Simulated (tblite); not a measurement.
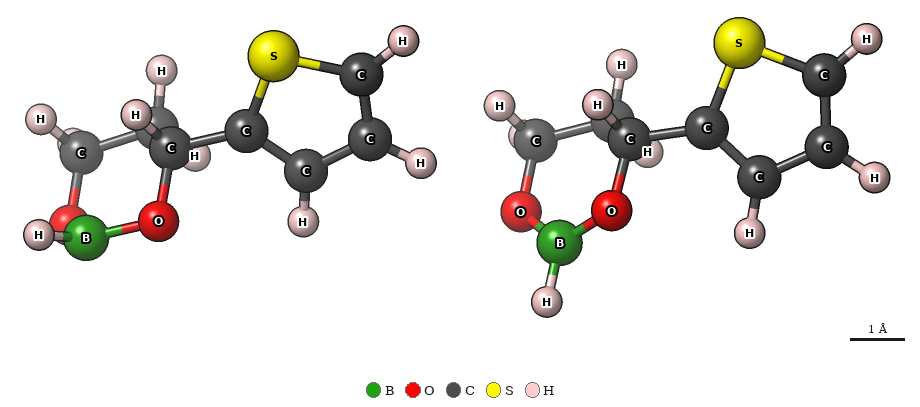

Two geometries of C₇H₉BO₂S, drawn at one scale. One is the start of a relaxation, the other its converged end. A ball-and-stick model, seen at a tilt.

Theory: GFN2-xTB geometry optimisation, gas phase in tblite 0.8.0. 

### Which geometry has the lower energy?

The right one is the relaxed one. The energy falls by 44.1 kcal/mol in 132 geometry steps. An H atom moves most after the best rigid fit: 1.73 Å. By element the largest moves are H 1.73 Å, S 0.64 Å, C 0.39 Å, O 0.38 Å, B 0.36 Å. Among the contacts that change: B–O 1.489 → 1.350 Å, B–O 1.462 → 1.352 Å, C–S 1.684 → 1.732 Å, C–C 1.392 → 1.358 Å. Bond angles that change, for instance: B–O–C 106.9° → 119.6°, B–O–C 108.1° → 120.1°, O–B–O 116.2° → 124.5°. Groups turn about B–O by about 75°, B–O by about 75°, C–O by about 30°.

Time and hardware: the GFN2-xTB geometry optimisation behind this (20 atoms in its input) took 2 s of wall time on one thread of Arm Neoverse N1, with a peak memory of 0.18 GiB. The host was shared with other jobs.
